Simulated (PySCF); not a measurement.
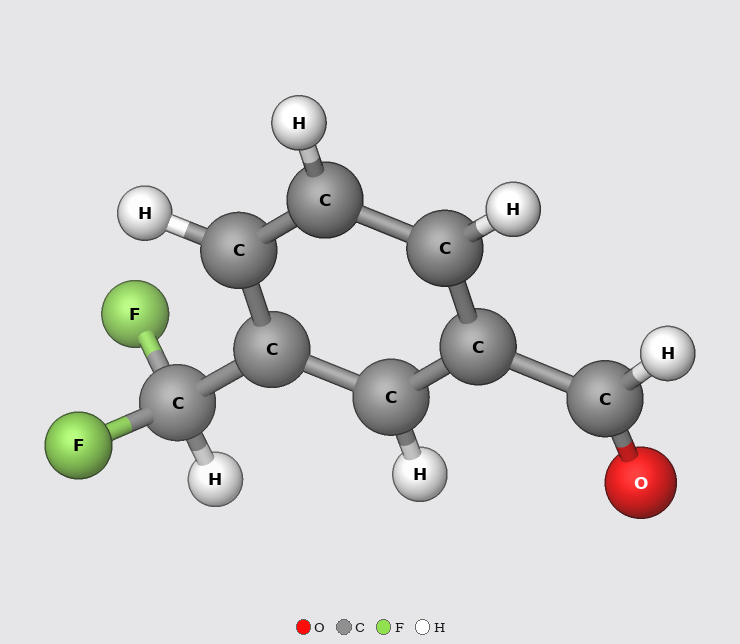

Ball-and-stick drawing of a structure. Every bond is drawn as one stick, whatever its order.

The geometry was computed by an optimisation with PBE0-D3(BJ)/def2-SVP. No frequency run is at hand to confirm it as a minimum.

What is the molecular formula?

C8H6F2O, 17 atoms: 8 carbon, 6 hydrogen, 2 fluorine and 1 oxygen.

Name functional groups in it.

Among them: aldehyde, C–F bond.

More results for the same structure follow; atom numbers are the same in all pictures, views and colours differ.

## Charges

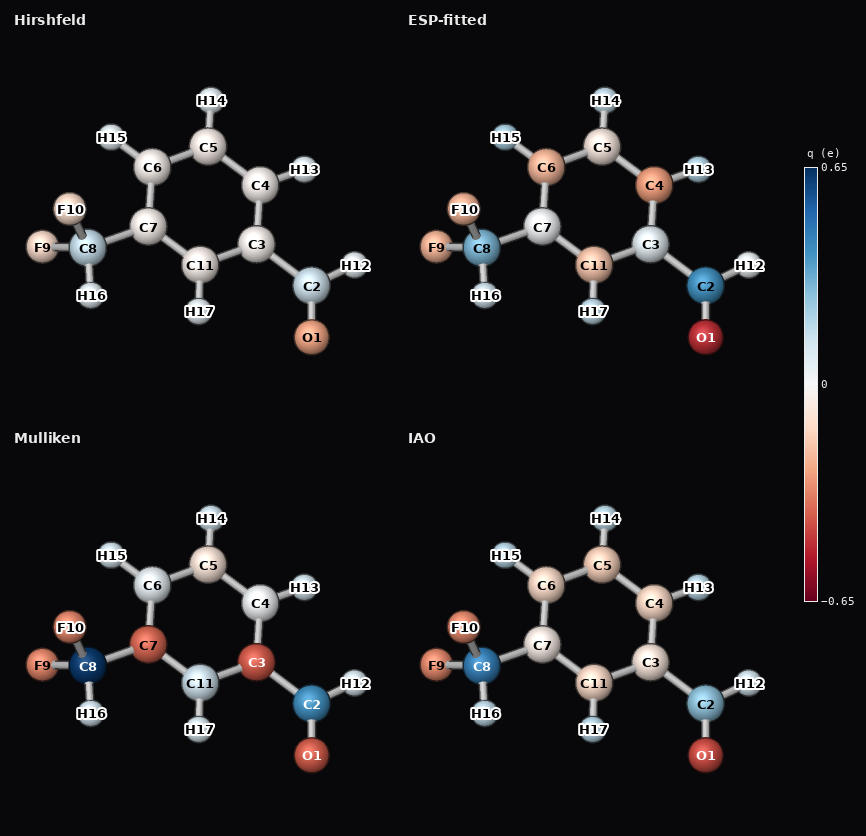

Atomic charges of one calculation by 4 schemes, on one colour scale. No frequency run is at hand to confirm it as a minimum. Computed with PBE0/pcSseg-1 in chloroform (IEF-PCM) (PySCF 2.14.0).

On which atom do the schemes disagree most?

On C8 (from 0.15 to 0.63 e).

List the charges (e), one line for each set of equivalent atoms.

```json
{"atom": "O1", "Hirshfeld": "−0.25", "ESP-fitted": "−0.48", "Mulliken": "−0.39", "IAO": "−0.43"}
{"atom": "C2", "Hirshfeld": "0.13", "ESP-fitted": "0.39", "Mulliken": "0.39", "IAO": "0.26"}
{"atom": "C3", "Hirshfeld": "−0.02", "ESP-fitted": "0.06", "Mulliken": "−0.40", "IAO": "−0.07"}
{"atom": "C4", "Hirshfeld": "−0.02", "ESP-fitted": "−0.26", "Mulliken": "0.02", "IAO": "−0.12"}
{"atom": "C5", "Hirshfeld": "−0.04", "ESP-fitted": "−0.06", "Mulliken": "−0.08", "IAO": "−0.15"}
{"atom": "C6", "Hirshfeld": "−0.03", "ESP-fitted": "−0.21", "Mulliken": "0.05", "IAO": "−0.12"}
{"atom": "C7", "Hirshfeld": "−0.03", "ESP-fitted": "0.02", "Mulliken": "−0.37", "IAO": "−0.04"}
{"atom": "C8", "Hirshfeld": "0.15", "ESP-fitted": "0.29", "Mulliken": "0.63", "IAO": "0.44"}
{"atom": "F9, F10", "Hirshfeld": "−0.11", "ESP-fitted": "−0.22", "Mulliken": "−0.31", "IAO": "−0.31"}
{"atom": "C11", "Hirshfeld": "−0.03", "ESP-fitted": "−0.18", "Mulliken": "0.12", "IAO": "−0.12"}
{"atom": "H12", "Hirshfeld": "0.05", "ESP-fitted": "0.04", "Mulliken": "0.09", "IAO": "0.11"}
{"atom": "H13", "Hirshfeld": "0.07", "ESP-fitted": "0.19", "Mulliken": "0.11", "IAO": "0.17"}
{"atom": "H14", "Hirshfeld": "0.07", "ESP-fitted": "0.15", "Mulliken": "0.12", "IAO": "0.17"}
{"atom": "H15", "Hirshfeld": "0.06", "ESP-fitted": "0.20", "Mulliken": "0.11", "IAO": "0.17"}
{"atom": "H16", "Hirshfeld": "0.06", "ESP-fitted": "0.12", "Mulliken": "0.12", "IAO": "0.16"}
{"atom": "H17", "Hirshfeld": "0.06", "ESP-fitted": "0.16", "Mulliken": "0.10", "IAO": "0.17"}
```

## NMR shielding

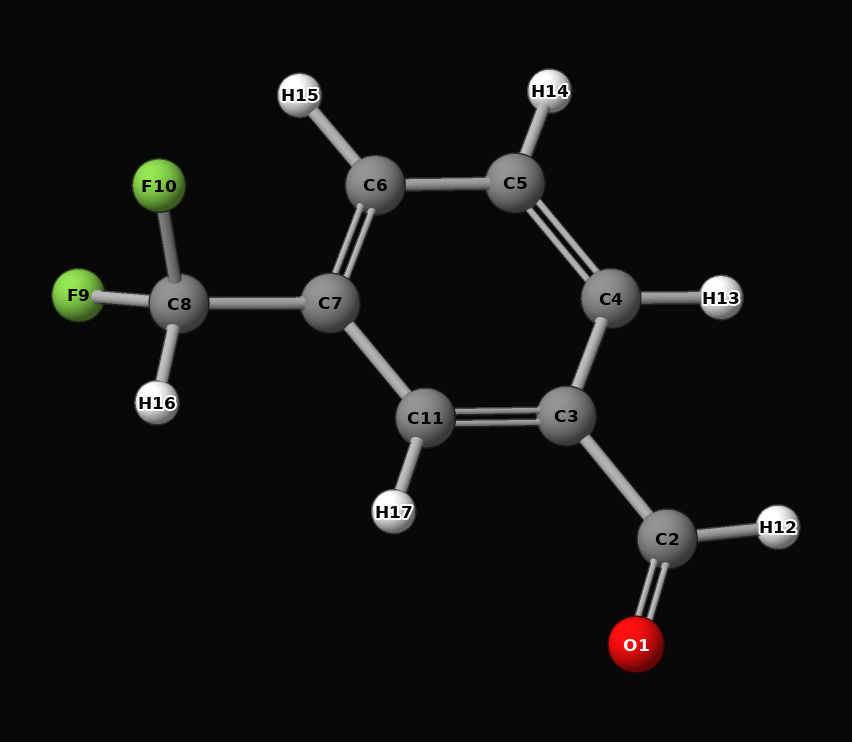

The questions are on isotropic NMR shieldings of the C atoms. No frequency run is at hand to confirm it as a minimum. Level of theory: GIAO PBE0/pcSseg-1 NMR shielding, non-relativistic, IEF-PCM chloroform (PySCF 2.14.0).

List the isotropic NMR shieldings of the C atoms.

```json
{"atom": "C2", "σ (ppm)": "−13.0"}
{"atom": "C3", "σ (ppm)": "44.9"}
{"atom": "C4", "σ (ppm)": "41.1"}
{"atom": "C5", "σ (ppm)": "48.2"}
{"atom": "C6", "σ (ppm)": "44.6"}
{"atom": "C7", "σ (ppm)": "42.9"}
{"atom": "C8", "σ (ppm)": "65.8"}
{"atom": "C11", "σ (ppm)": "53.0"}
```

## Ring current

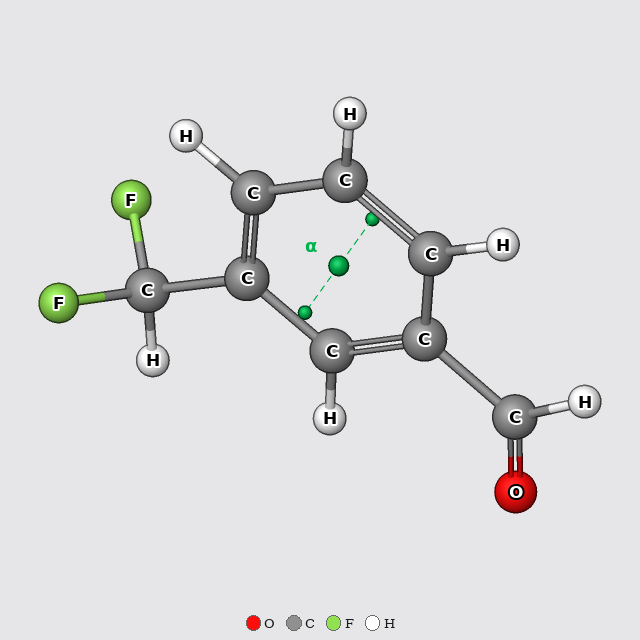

The small points mark where nucleus-independent chemical shifts (NICS) were computed: at the centre of each lettered ring and 1 Å above and below it. No frequency run is at hand to confirm it as a minimum. Method: GIAO PBE0/pcSseg-1 NMR shielding, non-relativistic, IEF-PCM dichloromethane (PySCF 2.14.0).

Give NICS(0), NICS(1) and the out-of-plane component NICS(1)zz for each ring (means of the two sides).

| ring | members | NICS(0) | NICS(1) | NICS(1)zz |
| --- | --- | --- | --- | --- |
| α | C6 | −8.2 | −11.3 | −27.2 |

Values in ppm.

What do the values say about the ring currents?

Ring α: diatropic, as in an aromatic ring. NICS is one index among several.

Mulliken values depend strongly on the basis set and can even reverse the polarity of a bond.

Wall-clock times with 17 atoms in the input: PBE0/pcSseg-1 NMR shielding (2 runs), 37 to 42 s each; PBE0-D3(BJ)/def2-SVP geometry optimisation, 3.7 min. They ran on one thread of Intel Xeon Platinum 8488C. The times give a sense of scale, and aren't a controlled comparison. The hosts were shared with other jobs.
